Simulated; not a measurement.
Take the following structure.

```cif
data_structure
_symmetry_space_group_name_H-M 'P 63/m m c'
_symmetry_Int_Tables_number 194
_cell_length_a 3.5852
_cell_length_b 3.5852
_cell_length_c 5.7487
_cell_angle_alpha 90.000
_cell_angle_beta 90.000
_cell_angle_gamma 120.000
_cell_volume 63.99
loop_
_atom_site_label
_atom_site_type_symbol
_atom_site_symmetry_multiplicity
_atom_site_Wyckoff_symbol
_atom_site_fract_x
_atom_site_fract_y
_atom_site_fract_z
_atom_site_occupancy
Tb1 Tb 2 d 0.33333 0.66667 0.75000 1
```

Question: Characterise the structure given above.

Answer: The element is terbium. The symmetry is that of P6_3/mmc (No. 194), on a primitive hexagonal lattice. In terms of structure types, this is hexagonal close-packed (Mg type). The cell holds two atoms. About every Tb there are twelve Tb in an anticuboctahedral arrangement at 3.54 to 3.59 Å. The bonds build a three-dimensional framework.

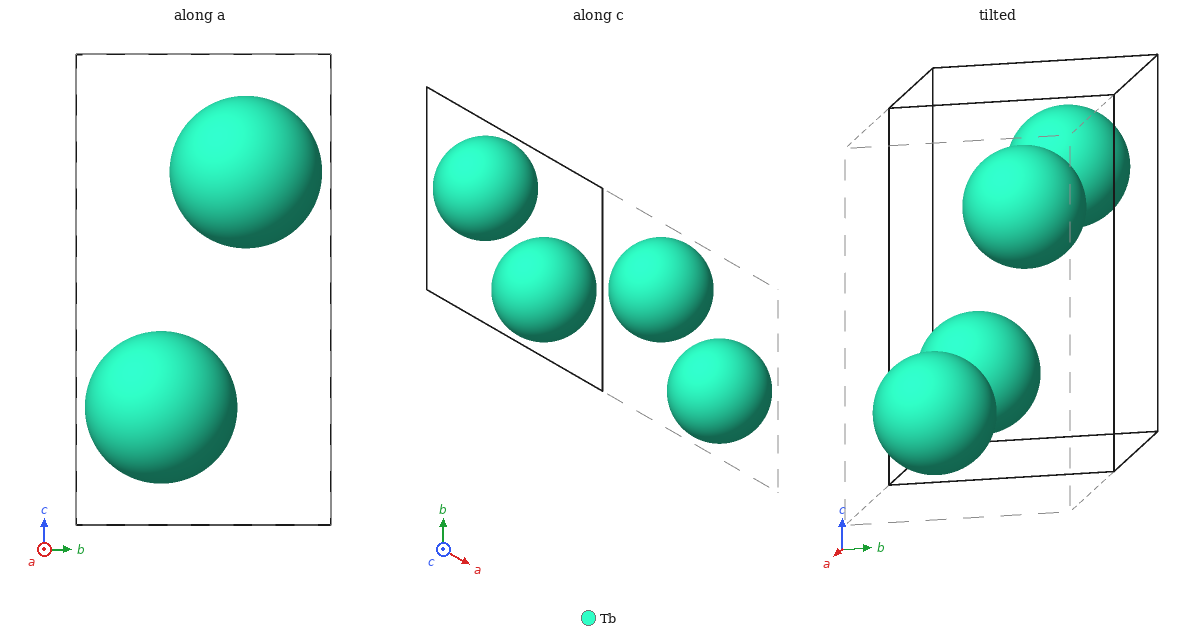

The structure above is drawn in spheres-only style and viewed along the a axis, along the c axis and slightly off an axis. The picture spans 2×1×1 cells, one conventional unit cell being drawn with solid lines. Colours: terbium teal.

Starting structure: the standard structure of this element. It was relaxed at fixed volume with DFT PBE, scalar-relativistic, plane waves, PAW.

Run time: a run of the PBE fixed-volume relaxation behind this (2 atoms in its input) took 3 min (wall time) on 2 threads (processor not recorded). The program was a development build.
